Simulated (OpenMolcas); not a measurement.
Single-point calculation, with input and output: BH2 (part 1 of 2)

System: BH2, multiplicity 2.
Method: HF/6-31G**, ROHF (OpenMolcas 26.06).

A bond length was changed on purpose from its optimised value.

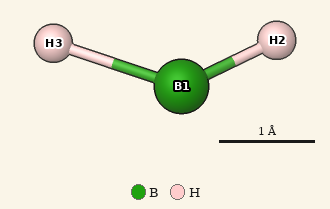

**Figure 1.** The input geometry (ball-and-stick view, seen at a tilt; atoms are numbered from 1 in the order of the input).

## Input
```
&GATEWAY
BasLib
$CurrDir
Coord
3
angstrom
B        0.464245      -0.003031       0.258195
H        0.481425       1.148519       0.390535
H       -0.542860      -0.819090      -0.389630
Basis
6-31Gss
Group
NoSym
&SEWARD
&SCF
UHF
Spin
2
Scramble
0.25
PrOrbitals
1 1
&RASSCF
FileOrb
$Project.UnaOrb
Spin
2
Nactel
1 0 0
Inactive
3
Ras2
1
OutOrbitals
Canonical
OrbListing
Nothing
```

Command:
```bash
export MOLCAS_MEM=1860
pymolcas step1.input > step1.log
```

## What the program printed
```
--- Start Module: gateway ---

                                              &GATEWAY

                       available to each process: 1.9 GB of memory, 1 thread

 Basis Set     1 Label: B.6-31GSS
 Basis set is read from library:.
 basistype.tbl is not found

 Basis Set     2 Label: H.6-31GSS
 Basis set is read from library:.
 basistype.tbl is not found

++    Symmetry information:
      ---------------------

                    Character Table for C1

                             E
                    a        1  x, y, xy, Rz, z, xz, Ry, yz, Rx, I
--

++    Basis set information:
      ----------------------

      Basis set label: B.6-31GSS.........

      Electronic valence basis set:
      ------------------
      Associated Effective Charge   5.000000 au
      Associated Actual Charge      5.000000 au
      Nuclear Model: Point charge

      Shell  nPrim  nBasis  Cartesian Spherical Contaminant
         s      10       3        X
         p       4       2        X
         d       1       1                 X

      Basis set label: H.6-31GSS.........

      Electronic valence basis set:
      ------------------
      Associated Effective Charge   1.000000 au
      Associated Actual Charge      1.000000 au
      Nuclear Model: Point charge

      Shell  nPrim  nBasis  Cartesian Spherical Contaminant
         s       4       2        X
         p       1       1        X
--

++    Molecular structure info:
      -------------------------

                    ************************************************
                    **** Cartesian Coordinates / bohr, angstrom ****
                    ************************************************

     Center  Label                x              y              z                     x              y              z
        1      B1               0.877296      -0.005728       0.487918              0.464245      -0.003031       0.258195
        2      H2               0.909761       2.170386       0.738004              0.481425       1.148519       0.390535
        3      H3              -1.025857      -1.547856      -0.736294             -0.542860      -0.819090      -0.389630

                    ***************************************
                    *    InterNuclear Distances / bohr    *
                    ***************************************

               1 B1            2 H2            3 H3
    1 B1       0.000000
    2 H2       2.190678        0.000000
    3 H3       2.738402        4.443591        0.000000

                    *******************************************
                    *    InterNuclear Distances / angstrom    *
                    *******************************************

               1 B1            2 H2            3 H3
    1 B1       0.000000
    2 H2       1.159257        0.000000
    3 H3       1.449100        2.351447        0.000000

                    **************************************
                    *    Valence Bond Angles / degree    *
                    **************************************
                          Atom centers                 Phi
                      2 H2       1 B1       3 H3       128.37
--

            Nuclear Potential Energy              4.33332437 au

--- Stop Module: gateway /rc=_RC_ALL_IS_WELL_ ---

--- Start Module: seward ---

                                              &SEWARD

                       available to each process: 1.9 GB of memory, 1 thread

               SEWARD will generate:
                  Multipole Moment integrals up to order  2
                  Kinetic Energy integrals
                  Nuclear Attraction integrals (point charge)
                  One-Electron Hamiltonian integrals
                  Velocity integrals
                  Orbital angular momentum around (  0.7325   0.0433   0.4125 )
                  Velocity quadrupole around (  0.7325   0.0433   0.4125 )
                  Two-Electron Repulsion integrals

                   Integrals are discarded if absolute value <: 1.00E-14
                   Integral cutoff threshold is set to       <: 1.00E-16

            Nuclear Potential Energy              4.33332437 au

      Basis set specifications :
      Symmetry species         a
      Basis functions           24

--- Stop Module: seward /rc=_RC_ALL_IS_WELL_ ---
--- Module seward spent 1 second ---

--- Start Module: scf ---

                                                &SCF

                       available to each process: 1.9 GB of memory, 1 thread

++    Input section:
      --------------

      Header of the integral files:

      Cartesian coordinates in angstrom:
      -----------------------------------------------------
      No.  Label        X            Y            Z
      -----------------------------------------------------
       1   B1         0.46424500  -0.00303100   0.25819500
       2   H2         0.48142500   1.14851900   0.39053500
       3   H3        -0.54286000  -0.81909000  -0.38963000
      -----------------------------------------------------
      Nuclear repulsion energy =    4.33332437
--

++    Orbital specifications:
      -----------------------

      Symmetry species               1
                                     a
      Frozen orbitals                0
      Occupied orbitals alpha        4
      Occupied orbitals beta         3
      Secondary orbitals alpha      20
      Secondary orbitals beta       21
      Deleted orbitals               0
      Total number of orbitals      24
      Number of basis functions     24
--

      Molecular charge                           0.000

++    Optimization specifications:
      ----------------------------

      SCF Algorithm: Conventional USCF
      D(i)-D(i-1) density differences are used
      Number of density matrices in core                 5
      Maximum number of NDDO SCF iterations            400
      Maximum number of HF SCF iterations              400
      Threshold for SCF energy change             1.00E-09
      Threshold for density matrix                1.00E-04
      Threshold for Fock matrix                   1.50E-04
      Threshold for linear dependence             1.00E-09
      Threshold at which DIIS is turned on        1.50E-01
      Maximum depth in the DIIS procedure                5
      Maximum depth in the BFGS Hessian update          30
      Threshold at which QNR/C2DIIS is turned on  7.50E-02
      Threshold for Norm(delta) (QNR/C2DIIS)      1.00E-03
      All orbitals punched on: UHFORB
--

      Input vectors read from INPORB
      Orbital file label: *Guess orbitals
      Start orbitals are scrambled in order to introduce symmetry breaking

++ Convergence information
                               UHF SCF        iterations: Energy and convergence statistics

Iter     Tot. SCF        One-elec.       Two-elec.     Energy      Max Dij or  Max Fij      DNorm      TNorm      AccCon     Time
         Energy          Energy          Energy        Change      Delta Norm                                                in Sec.
   1   -25.668300823   -41.646898815    11.645273623   0.00E+00    6.69E-01*   6.71E-02*    2.79E+00   1.68E+01   None         0.
   2   -24.750828987   -41.166646490    12.082493134   9.17E-01*   1.57E-01*   3.31E-01*    7.17E+00   1.70E+01   EDIIS        0.
   3   -25.724276036   -42.244342673    12.186742268  -9.73E-01*   5.05E-02*   2.22E-02*    4.98E-01   1.71E+01   EDIIS        0.
   4   -25.726934955   -42.203627614    12.143368290  -2.66E-03*   2.90E-02*   1.28E-02*    1.58E-01   1.71E+01   c2DIIS       0.
   5   -25.727818447   -42.202132721    12.140989905  -8.83E-04*   2.93E-02*   5.39E-03*    4.04E-02   1.71E+01   QNRc2DIIS    0.
   6   -25.728012447   -42.199805055    12.138468239  -1.94E-04*   1.54E-01*   4.79E-03*    2.73E-02   1.71E+01   QNRc2DIIS    0.
   7   -25.728500616   -42.197850756    12.136025771  -4.88E-04*   2.35E-02*   2.21E-03*    1.40E-01   1.71E+01   QNRc2DIIS    0.
   8   -25.728546557   -42.198093242    12.136222317  -4.59E-05*   3.99E-02*   1.80E-03*    2.15E-02   1.71E+01   QNRc2DIIS    0.
   9   -25.728594341   -42.200196111    12.138277400  -4.78E-05*   1.99E-03*   2.86E-04*    3.86E-02   1.71E+01   QNRc2DIIS    0.
  10   -25.728595195   -42.199885331    12.137965767  -8.54E-07*   3.63E-03*   2.23E-04*    2.42E-03   1.71E+01   QNRc2DIIS    0.
  11   -25.728596106   -42.199714078    12.137793603  -9.11E-07*   6.14E-04    6.39E-05     5.20E-03   1.71E+01   QNRc2DIIS    0.
  12   -25.728596162   -42.199695297    12.137774765  -5.60E-08*   7.52E-04    4.06E-05     8.41E-04   1.71E+01   QNRc2DIIS    0.
  13   -25.728596199   -42.199725468    12.137804900  -3.68E-08*   4.63E-05    7.82E-06     1.14E-03   1.71E+01   QNRc2DIIS    0.
  14   -25.728596200   -42.199724854    12.137804286  -5.85E-10    6.15E-05    4.38E-06     7.66E-05   1.71E+01   QNRc2DIIS    0.

       Convergence after  14 Iterations
--

 *****************************************************************************************************************************
 *                                             SCF/KS-DFT Program, Final results                                             *
 *                                                       Final Results                                                       *
 *****************************************************************************************************************************

::    Total SCF energy                                -25.7285961995
      One-electron energy                             -42.1997248541
      Two-electron energy                              12.1378042856
      Nuclear repulsion energy                          4.3333243690
      Kinetic energy (interpolated)                    25.6349358928
      Virial theorem                                    1.0036536197
      Total spin, S(S+1)                                0.7521207633
      Total spin, S                                     0.5010598200
      Max non-diagonal density matrix element           0.0000266203
      Max non-diagonal Fock matrix element              0.0000063511

      All orbitals with orbital energies smaller than  E(LUMO)+0.5 are printed

++    Molecular orbitals:
      -------------------

      Title: UHF orbitals (alpha)

      Molecular orbitals for symmetry species 1: a

          Orbital            1         2         3         4         5         6         7         8
          Energy           -7.6591   -0.6839   -0.4908   -0.3499    0.0702    0.2368    0.3194    0.5439
          Occ. No.          1.0000    1.0000    1.0000    1.0000    0.0000    0.0000    0.0000    0.0000

--

      All orbitals with orbital energies smaller than  E(LUMO)+0.5 are printed

++    Molecular orbitals:
      -------------------

      Title: UHF orbitals (beta)

      Molecular orbitals for symmetry species 1: a

          Orbital            1         2         3         4         5         6         7         8
          Energy           -7.6393   -0.6319   -0.4692    0.1030    0.1197    0.2551    0.3557    0.5581
          Occ. No.          1.0000    1.0000    1.0000    0.0000    0.0000    0.0000    0.0000    0.0000

--

++    Molecular charges:
      ------------------

      Mulliken charges per centre and basis function type
      ---------------------------------------------------
```

Run time: the OpenMolcas run behind this (3 atoms in its input) took 4.2 s of wall time on one thread of Intel Xeon Platinum 8259CL (Skylake/Cascade Lake). The host was shared with other jobs.
